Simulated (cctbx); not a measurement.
# Bonding in the diffraction of AlNi₃

AlNi₃ (space group Pm3̄m, No. 221); a = 3.574 Å. Static structure factors of the conventional cell, from a PBE density from GPAW (a 450 eV cutoff and 7 × 7 × 7 k-points), are set against those of free spherical atoms at the same places. The geometry is the one relaxed with PBE. The run is spin-polarised and started ferromagnetic.

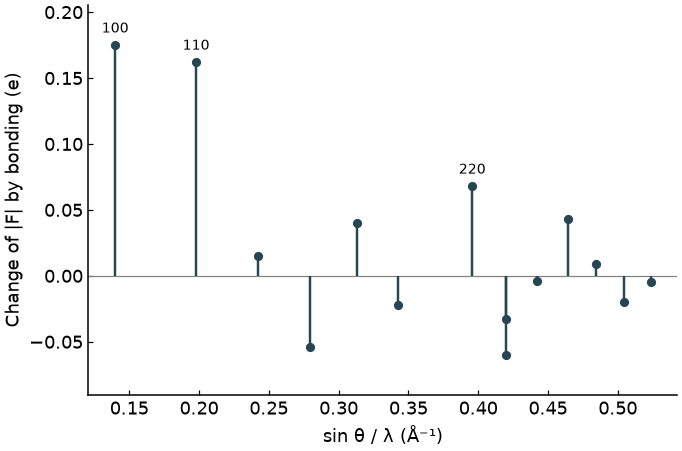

Among the reflections shown the largest change is on 100: |F| goes from 14.04 to 14.22 e, a change of +1.3 %. Past 0.34 Å⁻¹ no reflection shown changes by more than 0.07 e. The outer electrons, which bonding moves, are spread out in space, so they scatter to low angles; the compact cores rule the rest.

```
reflection  d (Å)  free atoms (e)  crystal (e)  change (e)
       100  3.574           14.04        14.22       0.175
       110  2.527           12.95        13.11       0.162
       111  2.063           70.19        70.21       0.015
       200  1.787           65.86        65.80      −0.054
       210  1.598           10.46        10.50       0.040
       211  1.459            9.85         9.83      −0.022
       220  1.264           53.73        53.80       0.068
       221  1.191            8.45         8.41      −0.033
```

Values given without a source come from calculations.

Wall times in the study that this comes from, which may hold more runs than are used here (AlNi3), on shared hosts:

| program | run | level | atoms | k-mesh | cutoff | hardware | wall time |
| --- | --- | --- | --- | --- | --- | --- | --- |
| GPAW | SCF and density | PBE, spin-polarised | 4 | 7×7×7 | 450 eV | 4 MPI ranks of Arm Neoverse N1 | 28 s |
| cctbx | structure factors | – | – | – | – | 1 thread of Arm Neoverse N1 | 0.42 s |

Each time is that of one step. Some steps read the files of earlier runs, which need not all be listed here.
